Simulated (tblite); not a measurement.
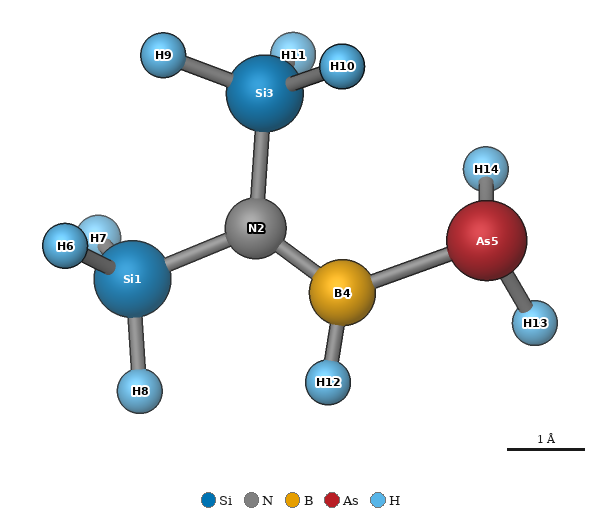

Figure 1. The input geometry (ball-and-stick view, seen on its broad side; atoms are numbered from 1 in the order of the input).

# Run report: BSi2AsNH9, molecular dynamics (part 1 of 2)

System: BSi2AsNH9.
Method: GFN2-xTB Langevin dynamics, gas phase (tblite 0.8.0).

## Log
```
t/fs     T/K      E/eV
    0.0   309.9   -398.24894
   25.0   281.5   -397.76119
   50.0   322.3   -397.60819
   75.0   282.5   -397.33208
  100.0   390.6   -397.57536
  125.0   423.9   -397.66946
  150.0   390.7   -397.70798
  175.0   399.4   -397.68203
  200.0   245.3   -397.61123
  225.0   450.7   -397.72564
  250.0   493.1   -397.76920
  275.0   338.0   -397.68516
  300.0   339.5   -397.77301
  325.0   322.7   -397.89043
  350.0   392.6   -398.00224
  375.0   317.4   -397.77992
  400.0   232.8   -397.80160
  425.0   228.1   -397.86315
  450.0   279.9   -397.88375
  475.0   399.4   -397.77065
  500.0   300.1   -397.60821
  525.0   263.1   -397.55651
  550.0   338.1   -397.55557
  575.0   373.0   -397.54401
  600.0   391.6   -397.54612
  625.0   462.5   -397.71310
  650.0   436.9   -397.84089
  675.0   358.8   -397.59076
  700.0   476.9   -397.60219
  725.0   474.3   -397.60028
  750.0   457.4   -397.59854
  775.0   469.1   -397.48493
  800.0   377.7   -397.52323
  825.0   380.4   -397.54754
  850.0   387.4   -397.68151
  875.0   394.6   -397.64491
  900.0   378.6   -397.60406
  925.0   423.0   -397.70511
  950.0   314.4   -397.73989
  975.0   424.2   -397.83655
 1000.0   327.9   -397.61417
```

## Trajectory as extended XYZ (Å, eV, eV/Å), 33 of the 41 frames kept, from step=0 to step=40
```
14
Properties=species:S:1:pos:R:3:forces:R:3 step=0 time_fs=0.0 energy=-398.24894 temperature=309.9
Si   -1.6181   -1.2388   -0.1625   -0.0007   0.0037  -0.0052
N    -0.2911   -0.2184    0.3783    0.0026  -0.0049  -0.0011
Si   -0.6556    1.4890    0.5825    0.0043  -0.0021   0.0005
B     1.0016   -0.7400    0.5818    0.0013   0.0045   0.0044
As    2.5919    0.3723    1.1156    0.0020  -0.0001   0.0095
H    -2.6731   -1.1542    0.8495   -0.0065  -0.0034   0.0000
H    -2.0721   -0.7173   -1.4546   -0.0058   0.0042   0.0020
H    -1.1323   -2.6070   -0.2978    0.0060  -0.0036   0.0030
H    -2.0899    1.5840    0.8575   -0.0044   0.0076  -0.0014
H     0.1212    1.9926    1.7207   -0.0016  -0.0003   0.0012
H    -0.3166    2.1905   -0.6612   -0.0012  -0.0033  -0.0002
H     1.1361   -1.9086    0.4860    0.0018  -0.0040  -0.0032
H     3.5574   -0.4147    0.2641    0.0011  -0.0020  -0.0029
H     2.4400    1.3703   -0.0021    0.0011   0.0036  -0.0065
14
Properties=species:S:1:pos:R:3:forces:R:3 step=1 time_fs=25.0 energy=-397.76119 temperature=281.5
Si   -1.6934   -1.2947   -0.1711   -0.3097   2.7935   2.1966
N    -0.3827   -0.1385    0.3556    0.8282  -1.6791   0.2044
Si   -0.6931    1.5644    0.5649   -1.1135  -0.1783   0.7403
B     0.9193   -0.7072    0.6421   -0.4642   0.2574  -0.3559
As    2.6404    0.3322    1.1120   -0.1616  -1.1161   0.2425
H    -2.7590   -1.0819    0.8983    0.5076  -0.2837  -0.6144
H    -2.1557   -0.8086   -1.4083   -0.4109   0.3434  -1.1644
H    -1.1153   -2.5392   -0.1626    0.7812  -2.0563  -0.0502
H    -2.2073    1.6244    0.7467    0.8830   0.0799  -0.3189
H    -0.1344    2.1877    1.7828    0.0504  -0.2332  -0.0218
H    -0.0336    2.1643   -0.5558    0.0629   0.4687  -0.6548
H     1.0902   -1.9127    0.5739   -0.2966   0.7731   0.0708
H     3.4575   -0.5795    0.1218   -0.3356   0.6384   0.2714
H     2.4930    1.4553    0.1747   -0.0213   0.1923  -0.5455
14
Properties=species:S:1:pos:R:3:forces:R:3 step=2 time_fs=50.0 energy=-397.60819 temperature=322.3
Si   -1.7481   -1.1964   -0.1408    0.0323  -1.4214  -1.7804
N    -0.4828   -0.1585    0.4016    2.0574   0.2350   0.0668
Si   -0.7915    1.5698    0.5453    0.5009  -0.0036  -0.5720
B     0.9083   -0.5966    0.6252   -1.8155  -0.9479   0.4191
As    2.6661    0.2535    1.0793   -0.0810   0.2990  -1.0771
H    -2.8977   -1.3091    0.6932   -0.5387   0.3167   0.7179
H    -2.1971   -0.8002   -1.5315    0.2721   0.0891   0.6507
H    -1.3582   -2.6469   -0.3564    0.1660   0.7733   0.2381
H    -2.1837    1.8070    0.2420   -0.5556  -0.0829   0.4483
H    -0.1294    1.7067    1.8451   -0.2408   0.5750   0.0609
H    -0.2406    2.3889   -0.5781    0.3181  -0.2489   0.3719
H     0.9547   -1.7869    0.8659    0.0447   0.4437  -0.3868
H     3.3216   -0.5648   -0.0511   -0.0810   0.0973   0.4568
H     2.6393    1.4099    0.0562   -0.0789  -0.1243   0.3859
14
Properties=species:S:1:pos:R:3:forces:R:3 step=4 time_fs=100.0 energy=-397.57536 temperature=390.6
Si   -1.6035   -1.1085   -0.1622   -0.5810  -0.0566   0.0347
N    -0.3470   -0.0480    0.4568    0.3036  -0.5563  -0.5263
Si   -0.9261    1.6212    0.5578   -0.5767  -0.9744   0.6105
B     0.9397   -0.6995    0.5256   -1.1505   0.2755   0.7457
As    2.7037    0.1609    1.0191    0.2735  -0.8259  -0.4142
H    -2.7575   -1.2896    0.7166    0.0774   0.3332   0.1974
H    -1.9689   -0.6646   -1.4796   -0.2597   0.6004  -0.4862
H    -1.2469   -2.4469   -0.5026    0.5633  -0.8233   0.0866
H    -2.4451    1.5213    0.6515    0.8302   0.0687   0.3426
H    -0.1471    2.1083    1.6831   -0.0863   0.2718   0.1731
H    -0.8062    2.3633   -0.6496    0.4292   0.4646  -0.8120
H     0.7751   -1.8909    0.6183    0.7066   0.4929  -0.2355
H     3.3955   -0.0853   -0.3951   -0.4958   0.3309   0.7011
H     2.3244    1.5580    0.7378   -0.0337   0.3984  -0.4175
14
Properties=species:S:1:pos:R:3:forces:R:3 step=5 time_fs=125.0 energy=-397.66946 temperature=423.9
Si   -1.5627   -1.2196   -0.2525    0.2917  -0.5815  -0.0675
N    -0.4096   -0.1239    0.4210    1.3850   0.9733   0.6748
Si   -0.9165    1.5609    0.5765    1.3068  -0.1363  -0.5732
B     0.9526   -0.5204    0.6392   -1.7253  -0.8569  -0.7522
As    2.7185    0.1199    1.0521    0.5353   0.8411   0.4156
H    -2.5354   -1.3039    0.7915   -0.6999  -0.2024   0.4992
H    -2.1163   -0.5112   -1.3860   -0.1036  -0.1027  -0.4353
H    -0.8666   -2.5181   -0.4180   -0.3875   0.3904  -0.1988
H    -2.2425    1.7495    1.0494   -0.9000  -0.0908   0.1409
H    -0.0386    2.2118    1.5532    0.0731  -0.0264  -0.0190
H    -0.6462    2.0311   -0.8069   -0.2397   0.1715   0.3033
H     1.0712   -1.6297    0.2762    0.1783  -0.6214   0.0402
H     3.0173   -0.0854   -0.4386   -0.0540   0.4431   0.3151
H     2.3972    1.6211    1.0155    0.3400  -0.2009  -0.3431
14
Properties=species:S:1:pos:R:3:forces:R:3 step=6 time_fs=150.0 energy=-397.70798 temperature=390.7
Si   -1.6044   -1.3182   -0.2972   -0.2484   0.7570   0.0073
N    -0.4017   -0.1885    0.4531   -0.0943  -0.1408  -0.8709
Si   -0.9009    1.5317    0.5963    0.4717  -0.1099   0.4991
B     0.9189   -0.7297    0.4483   -0.2606   1.3392   0.7373
As    2.7360    0.1373    1.1116   -0.6069  -0.8090  -0.3040
H    -2.6116   -1.5654    0.7666    0.2914   0.0549  -0.3247
H    -2.1317   -0.6554   -1.5294    0.0185   0.0301   0.4766
H    -1.0702   -2.5526   -0.8811    0.0824   0.0076   0.3254
H    -2.2908    1.5282    1.1824    0.5921  -0.0513  -0.4701
H    -0.0251    2.2677    1.5972   -0.3457  -0.5192  -0.4483
H    -0.6742    2.2335   -0.7187   -0.2902  -0.4085   0.4896
H     0.9444   -1.8426    0.1248    0.5504  -0.3567  -0.0010
H     3.1868    0.0657   -0.3050    0.3566  -0.3245  -0.2283
H     2.6076    1.5768    0.8133   -0.5169   0.5311   0.1121
14
Properties=species:S:1:pos:R:3:forces:R:3 step=8 time_fs=200.0 energy=-397.61123 temperature=245.3
Si   -1.4858   -1.3910   -0.3789   -0.7592  -0.1455  -0.7624
N    -0.2399   -0.2776    0.1085    0.7655  -0.4524   0.9435
Si   -0.7747    1.2811    0.7101    1.1883   0.9064  -0.3200
B     1.0263   -0.8011    0.5089   -0.3757   1.0976  -0.5457
As    2.6447    0.1569    1.2477   -0.8330   1.0675   0.5518
H    -2.1379   -1.8874    0.8181   -0.0551  -0.2117   0.3111
H    -2.5250   -0.6558   -1.1437    0.2933   0.0585   0.1336
H    -1.0918   -2.4926   -1.2669    0.2857   0.1626   0.2096
H    -2.0434    0.9970    1.3442   -0.5934   0.1234  -0.2187
H    -0.0316    1.8406    1.9072   -0.0408  -0.2683  -0.5670
H    -0.3619    2.1233   -0.5146   -0.6525  -0.3167   0.8692
H     1.3101   -1.8529    0.1455   -0.1300  -0.9522  -0.0417
H     3.2785   -0.5163    0.1457    0.8641  -0.1311  -0.8765
H     2.5036    1.5558    0.4663    0.0428  -0.9381   0.3132
14
Properties=species:S:1:pos:R:3:forces:R:3 step=9 time_fs=225.0 energy=-397.72564 temperature=450.7
Si   -1.3935   -1.4523   -0.5103   -0.0832   0.9526   0.0715
N    -0.1988   -0.3181    0.1674    0.5690  -1.5478  -0.1545
Si   -0.7309    1.2446    0.7015   -0.9748  -0.2334   0.3338
B     1.0762   -0.9832    0.4213   -0.9633   1.6201   0.3850
As    2.5763    0.0668    1.2592    0.2153  -0.6541   0.5343
H    -1.7819   -2.3425    0.5856   -0.1414  -0.0045  -0.1117
H    -2.4905   -0.5781   -1.0389    0.4169  -0.5042   0.2070
H    -0.6342   -2.1204   -1.5508   -0.1370  -0.2140  -0.2724
H    -2.2164    1.3031    1.0783    0.8993  -0.3438   0.1131
H     0.2236    1.4136    1.7752   -0.0121   0.5021   0.4264
H    -0.7857    2.1721   -0.3911    0.3841   0.4681  -0.5922
H     1.0454   -2.1273    0.4314    0.1781  -0.8321  -0.2606
H     3.8378   -0.3507    0.4962   -0.3871  -0.1898  -0.0274
H     2.3852    1.1482    0.3349    0.0362   0.9807  -0.6524
14
Properties=species:S:1:pos:R:3:forces:R:3 step=10 time_fs=250.0 energy=-397.76920 temperature=493.1
Si   -1.3305   -1.5538   -0.6506   -1.2677   0.2004   0.8376
N    -0.2510   -0.5077    0.2736    0.8783  -0.3082   0.3258
Si   -0.6752    1.1608    0.7078    0.3440   0.3036  -0.0904
B     1.0402   -1.0540    0.5608   -0.8258   0.6095  -0.6256
As    2.5472   -0.0095    1.2613    0.9322   0.4141  -0.1310
H    -1.9366   -2.7059    0.1547    0.5847   0.6081  -0.3736
H    -2.4837   -0.6217   -0.8773    0.3833  -0.4016  -0.2033
H    -0.6271   -2.0183   -1.8213    0.1045  -0.0931  -0.2784
H    -2.0622    0.9436    1.0698   -0.3463   0.1631  -0.1075
H    -0.1520    1.9823    1.8472    0.1404  -0.6485  -0.0024
H    -0.1701    2.0308   -0.3906   -0.3596  -0.3320  -0.0465
H     1.2875   -2.1531    0.2370   -0.2268  -0.3013   0.1077
H     3.5005   -0.7266    0.2610   -0.2078   0.3786   0.3408
H     2.4989    1.2482    0.3341   -0.1334  -0.5929   0.2468
14
Properties=species:S:1:pos:R:3:forces:R:3 step=11 time_fs=275.0 energy=-397.68516 temperature=338.0
Si   -1.3404   -1.5561   -0.7821    1.4541  -0.1062  -0.7015
N    -0.3655   -0.6223    0.3235    1.7879  -0.9164  -0.0980
Si   -0.6534    1.0446    0.6815    0.0386   0.4770   0.1756
B     0.9608   -1.1759    0.6070   -0.7180   0.3405  -0.2477
As    2.5921   -0.0706    1.2915   -1.4734   0.4398  -0.1298
H    -1.3921   -2.7958   -0.0987   -0.2779  -0.9200   0.2586
H    -2.5019   -0.8643   -1.0989   -1.7025   0.9086   0.0763
H    -0.8013   -1.6509   -2.1792    0.2537  -0.1435   0.4610
H    -2.0783    1.3335    0.8948    0.0824  -0.1477   0.0103
H     0.1295    1.0323    1.9508   -0.3426   0.6184  -0.1818
H    -0.2128    1.8511   -0.4976   -0.0458  -0.1098   0.4380
H     1.1397   -2.3195    0.3259   -0.0971   0.2755   0.1281
H     3.4370   -0.6598    0.2744    0.6040  -0.4198  -0.6391
H     2.1723    1.0359    0.2727    0.4366  -0.2964   0.4502
14
Properties=species:S:1:pos:R:3:forces:R:3 step=12 time_fs=300.0 energy=-397.77301 temperature=339.5
Si   -1.3598   -1.5488   -0.8726   -0.5785   0.6164   1.0969
N    -0.2995   -0.6882    0.2791    0.6455  -0.0642   0.0004
Si   -0.5771    1.0278    0.5866   -1.6853  -1.1337   0.1016
B     0.9478   -1.2398    0.6989   -0.3284   0.1692  -0.1146
As    2.5535   -0.1579    1.3508    0.5327  -1.1873   0.0700
H    -1.5580   -2.9980   -0.7238    0.0689   0.1617   0.2643
H    -2.6868   -0.8099   -0.6453    0.8589  -0.6238  -0.3937
H    -0.5677   -1.3704   -2.0556    0.0340   0.1344  -0.8195
H    -2.0794    1.0360    0.5820    0.5775   0.2414   0.1077
H    -0.0360    1.3910    1.8544    0.2918   0.0979   0.8552
H    -0.0678    1.9364   -0.3658    0.4741   0.6391  -1.0036
H     1.0312   -2.4175    0.7662   -0.0127   0.0263  -0.1330
H     3.6169   -0.8467    0.3726   -0.6095   0.1649   0.6049
H     2.5450    0.9221    0.3871   -0.2689   0.7578  -0.6365
14
Properties=species:S:1:pos:R:3:forces:R:3 step=14 time_fs=350.0 energy=-398.00224 temperature=392.6
Si   -1.2692   -1.5988   -0.8507    1.3039   0.1527  -0.6699
N    -0.1054   -0.6724    0.1591   -1.1943  -0.3280  -0.7864
Si   -0.4330    1.0281    0.3362   -0.2789   0.0768  -0.5009
B     0.9449   -1.3194    0.7786    0.9950  -0.6638   1.0211
As    2.5604   -0.3387    1.4870   -0.2691   0.3295   0.1041
H    -0.8843   -2.9879   -0.6077   -0.2411   0.0063   0.0534
H    -2.6174   -1.1904   -0.5594   -0.3567   0.0491   0.1804
H    -0.9684   -1.3382   -2.3318   -0.1506  -0.0009   0.8779
H    -1.8820    1.0286    0.5312   -0.1068   0.2052   0.1990
H     0.3234    1.5789    1.4475    0.0717   0.0828   0.1183
H    -0.1755    1.6640   -0.9635    0.1317   0.0699   0.0679
H     0.9148   -2.4766    1.0448   -0.2288  -0.0188  -0.3696
H     3.5853   -1.3986    1.1904   -0.0643  -0.0684  -0.2214
H     2.6768    0.2804    0.1303    0.3884   0.1076  -0.0739
14
Properties=species:S:1:pos:R:3:forces:R:3 step=15 time_fs=375.0 energy=-397.77992 temperature=317.4
Si   -1.2358   -1.7170   -0.8151   -0.2316   2.0037   1.3077
N    -0.0497   -0.6986    0.0911   -2.0280   0.5633  -0.8402
Si   -0.3862    1.0615    0.1680    1.3829  -0.6942   0.3747
B     0.9535   -1.3601    0.7220    1.9866  -0.6319   1.0450
As    2.5860   -0.3833    1.5354   -0.1787  -0.9397   0.4768
H    -1.2762   -3.1037   -0.6102    0.1889  -1.3312   0.3178
H    -2.5028   -1.1843   -0.2359    0.1539  -0.1234  -0.4406
H    -0.7876   -1.4197   -2.1245    0.0039   0.1800  -1.1592
H    -1.6728    1.2453    0.7714   -0.5656   0.0298   0.1039
H     0.6616    1.7345    0.9961   -0.3140  -0.2843  -0.0099
H    -0.1165    1.6017   -1.1395   -0.2314   0.1027  -0.6170
H     0.9454   -2.5672    0.8486   -0.1400   0.6459  -0.1677
H     3.4209   -1.6613    1.3082    0.0116   0.4370   0.0890
H     3.1707    0.2195    0.3187   -0.0387   0.0421  -0.4803
14
Properties=species:S:1:pos:R:3:forces:R:3 step=16 time_fs=400.0 energy=-397.80160 temperature=232.8
Si   -1.1699   -1.6769   -0.7611   -0.3793  -1.2676  -0.5753
N    -0.0190   -0.7197    0.1184   -0.7587   1.5502  -0.6772
Si   -0.3396    1.0274   -0.0002    0.0026   0.2656   1.0569
B     1.1142   -1.2670    0.6659    0.7748  -2.2745   0.3979
As    2.6131   -0.4381    1.6016    0.7114   1.5511  -0.3681
H    -0.7808   -3.0756   -0.3337   -0.4324   0.7270  -0.4051
H    -2.5174   -1.2676   -0.3810   -0.0649   0.0010   0.2769
H    -1.2302   -1.5239   -2.2647    0.4124  -0.0189   0.6570
H    -1.6590    1.3549    0.6794    0.6611  -0.2944  -0.2929
H     0.7748    1.7361    0.7623   -0.5975  -0.3947  -0.5345
H    -0.4832    1.3624   -1.4127    0.1466   0.0226  -0.0915
H     1.2204   -2.4935    0.6288   -0.3002   0.6637  -0.1081
H     3.5894   -1.5681    1.5823   -0.0315  -0.2765  -0.2143
H     3.1609    0.0826    0.1837   -0.1444  -0.2547   0.8783
14
Properties=species:S:1:pos:R:3:forces:R:3 step=18 time_fs=450.0 energy=-397.88375 temperature=279.9
Si   -1.1551   -1.7037   -0.7141   -0.8102   1.9509   1.4569
N     0.0668   -0.6483    0.1232   -0.9949  -0.0431  -1.2590
Si   -0.1771    1.0951   -0.1629   -0.1996  -0.7217  -0.2077
B     1.1760   -1.2937    0.6746    0.5310  -0.0892   0.3587
As    2.7187   -0.4044    1.7066   -0.3053   0.6699  -0.6350
H    -0.8040   -3.0027   -0.3214    0.1304  -1.2561   0.3604
H    -2.5132   -1.2161   -0.1615    0.9593  -0.3843  -0.3368
H    -1.2265   -1.6297   -2.1338    0.1686   0.2579  -0.8475
H    -1.5550    1.4581    0.2139    0.1430  -0.0951   0.0483
H     0.8076    1.6515    0.7403    0.1913   0.3842   0.0362
H    -0.0781    1.3732   -1.6339    0.1635  -0.1130   0.5360
H     1.1614   -2.4744    0.6198    0.1679   0.0154   0.1149
H     3.8118   -1.3557    1.3791    0.0376  -0.4433  -0.0929
H     3.1924    0.4012    0.4604   -0.1827  -0.1323   0.4676
14
Properties=species:S:1:pos:R:3:forces:R:3 step=19 time_fs=475.0 energy=-397.77065 temperature=399.4
Si   -1.1053   -1.7331   -0.6347    1.3768   0.6648  -2.0667
N     0.1620   -0.6755   -0.0226   -0.6840   0.8097   0.2647
Si   -0.0697    1.0619   -0.1728   -0.8913   0.4311   0.9478
B     1.1429   -1.2113    0.7905    0.5742  -0.2639   0.4764
As    2.7254   -0.3517    1.7323   -0.0458   0.4259  -1.1942
H    -0.9142   -3.1068   -0.3360    0.1843  -0.7455   0.3295
H    -2.4057   -1.2970   -0.3707   -1.3505   0.5346   0.5893
H    -0.8612   -1.4793   -2.1088   -0.2213  -0.3066   0.4788
H    -1.5553    1.2767    0.0338    0.6185  -0.1103  -0.1310
H     0.5824    1.8796    0.9145   -0.0996  -0.5330  -0.4166
H     0.3222    1.5320   -1.4690    0.2458   0.0671  -0.5539
H     1.0480   -2.3648    0.9019    0.1939  -0.5502   0.3152
H     3.4948   -1.4481    1.1144    0.4692  -0.5852   0.2873
H     3.1988    0.3645    0.4077   -0.3703   0.1614   0.6735
14
Properties=species:S:1:pos:R:3:forces:R:3 step=20 time_fs=500.0 energy=-397.60821 temperature=300.1
Si   -1.0905   -1.7465   -0.6866   -0.5373  -0.8053   0.9732
N     0.1555   -0.7617    0.0377   -0.0812   1.7230  -0.1736
Si   -0.0327    1.0665   -0.1199    1.1049  -0.9657   0.0695
B     1.1392   -1.2318    0.9196    0.6394   0.5511  -0.4936
As    2.6834   -0.2941    1.7588    0.3586  -0.4582   1.0740
H    -1.1182   -3.1284   -0.0183    0.1979   0.8044  -0.6095
H    -2.2359   -1.0655   -0.0033   -0.0472  -0.2376  -0.6909
H    -0.9675   -1.8721   -2.1686   -0.0321   0.2141   0.5746
H    -1.4116    1.5324   -0.1559   -0.1316  -0.1884  -0.3040
H     0.4729    1.5362    1.1879    0.0164   0.0988  -0.1539
H     0.8799    1.5105   -1.2484   -0.6262  -0.2496   0.4908
H     1.0887   -2.2988    1.2992   -0.3620  -1.3839   0.1568
H     3.8908   -1.2615    1.3845   -0.8041   0.4629  -0.0952
H     3.0512    0.6989    0.7709    0.3045   0.4345  -0.8184
14
Properties=species:S:1:pos:R:3:forces:R:3 step=21 time_fs=525.0 energy=-397.55651 temperature=263.1
Si   -1.1123   -1.7540   -0.7075    0.0927   0.5737   0.3327
N     0.1476   -0.6759    0.1332   -0.4803  -3.1753   0.5471
Si    0.0977    1.0123   -0.0713   -0.5827   0.8436  -0.6002
B     1.1224   -1.3654    0.9223   -0.1143   1.2913  -0.2557
As    2.6682   -0.2202    1.8262   -1.4799   0.1757  -0.3850
H    -0.9766   -3.2066   -0.3859   -0.1134   0.6850   0.2445
H    -2.5634   -1.2591   -0.7742    0.9844  -0.2658   0.5519
H    -0.6837   -1.6137   -2.0628    0.2791   0.0368  -0.8695
H    -1.2511    1.1117   -0.6220   -0.3217   0.4242   0.1622
H     0.3284    1.6593    1.2191    0.0187   0.1330  -0.0753
H     0.9180    1.3568   -1.2310    0.3651   0.1973   0.0964
H     1.1035   -2.5387    0.9319    0.0909   0.0273   0.2324
H     3.5229   -1.2433    1.2965    1.0491  -0.6499  -0.4137
H     2.7774    0.6099    0.5226    0.2123  -0.2970   0.4322
```

The tblite run behind this (14 atoms in its input) took 45 s of wall time on one thread of Intel Xeon at 2.5 GHz, with a peak memory of 0.18 GiB. The host was shared, so the time is rough.
